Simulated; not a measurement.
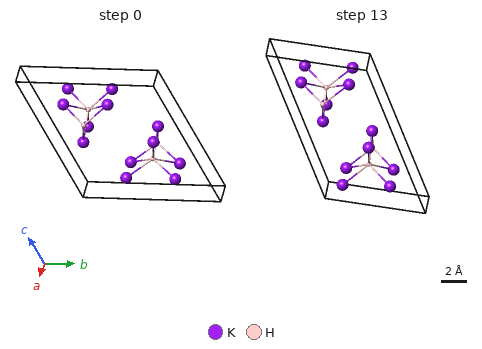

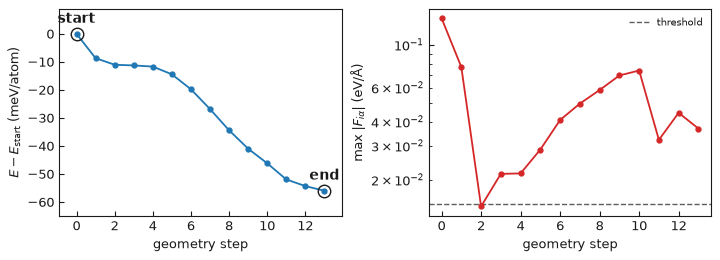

First and last geometry of a relaxation of a crystal of K₃H (built on the Ni3Sn (D0_19)_194 type) (coarse preliminary run), with the history of the run. A ball-and-stick model of the cell of the calculation, seen from a free direction.

The calculation used DFT PBE, scalar-relativistic, plane waves, PAW. Settings: plane-wave cutoff 420 eV; k-point mesh 6 × 3 × 3; occupations gaussian; smearing width 0.1 eV; no spin polarisation; cell and atoms relaxed; force threshold 0.015 eV/Å; at most 120 steps.

**Read the history and describe the run.**

The run was cut off at its time limit before the relaxation converged, so the last structure is only a point on the way. After 13 geometry steps the energy has fallen by 56.0 meV per atom. The largest force component goes from 0.14 to 0.037 eV/Å. The pressure goes from 0.30 to 0.05 GPa. The atom that moves furthest relative to the cell is a K atom (1.21 Å roughly along [−2 3 1]). Largest moves by element: K 1.21 Å, H 0.74 Å. The drawn cell changes as follows: a 3.751 → 3.905 Å (+4.1 %), b 11.180 → 8.232 Å (−26.4 %), c 11.228 → 13.031 Å (+16.1 %), α 119.2° → 118.1°, β 89.0° → 91.1°, γ 90.7° → 87.5°; the volume changes by −10.2 %. Among the contacts that change: H–K 2.768 → 3.077 Å, H–K 2.798 → 3.048 Å, H–K 2.917 → 3.127 Å, K–K 3.595 → 3.801 Å. The space group stays P1 (No. 1).

```json
{"step": "0", "E − E(0), meV/atom": "0.00", "largest force component, eV/Å": "0.1375", "pressure, GPa": "0.30", "volume, Å³/atom": "51.372"}
{"step": "1", "E − E(0), meV/atom": "-8.67", "largest force component, eV/Å": "0.0768", "pressure, GPa": "0.15", "volume, Å³/atom": "52.622"}
{"step": "2", "E − E(0), meV/atom": "-11.02", "largest force component, eV/Å": "0.0145", "pressure, GPa": "0.02", "volume, Å³/atom": "53.220"}
{"step": "3", "E − E(0), meV/atom": "-11.26", "largest force component, eV/Å": "0.0214", "pressure, GPa": "-0.02", "volume, Å³/atom": "53.405"}
{"step": "4", "E − E(0), meV/atom": "-11.68", "largest force component, eV/Å": "0.0216", "pressure, GPa": "-0.06", "volume, Å³/atom": "53.563"}
{"step": "5", "E − E(0), meV/atom": "-14.42", "largest force component, eV/Å": "0.0287", "pressure, GPa": "-0.13", "volume, Å³/atom": "53.715"}
{"step": "6", "E − E(0), meV/atom": "-19.76", "largest force component, eV/Å": "0.0408", "pressure, GPa": "-0.20", "volume, Å³/atom": "53.306"}
{"step": "7", "E − E(0), meV/atom": "-26.81", "largest force component, eV/Å": "0.0496", "pressure, GPa": "-0.24", "volume, Å³/atom": "52.334"}
{"step": "8", "E − E(0), meV/atom": "-34.38", "largest force component, eV/Å": "0.0583", "pressure, GPa": "-0.24", "volume, Å³/atom": "51.047"}
{"step": "9", "E − E(0), meV/atom": "-40.95", "largest force component, eV/Å": "0.0694", "pressure, GPa": "-0.22", "volume, Å³/atom": "49.644"}
{"step": "10", "E − E(0), meV/atom": "-46.15", "largest force component, eV/Å": "0.0736", "pressure, GPa": "-0.07", "volume, Å³/atom": "47.477"}
{"step": "11", "E − E(0), meV/atom": "-51.92", "largest force component, eV/Å": "0.0322", "pressure, GPa": "-0.01", "volume, Å³/atom": "46.902"}
{"step": "12", "E − E(0), meV/atom": "-54.30", "largest force component, eV/Å": "0.0444", "pressure, GPa": "0.06", "volume, Å³/atom": "46.266"}
{"step": "13", "E − E(0), meV/atom": "-55.96", "largest force component, eV/Å": "0.0368", "pressure, GPa": "0.05", "volume, Å³/atom": "46.127"}
```

Limits of the set-up: without a dispersion correction the spacing of layers or molecules that only dispersion holds together is unreliable.

The PBE cell relaxation behind this (8 atoms in its input) was stopped at its time limit after 4.6 min of wall time on one thread of Intel Xeon 6975P-C (Granite Rapids), with a peak memory of 0.73 GiB. Command: `dft run input.yaml --threads 1 --pin off --max-ram 2560MiB --backend cpu --events-out ev --progress --plain --runs-dir out`. The host was shared with other jobs. The program was a development build.
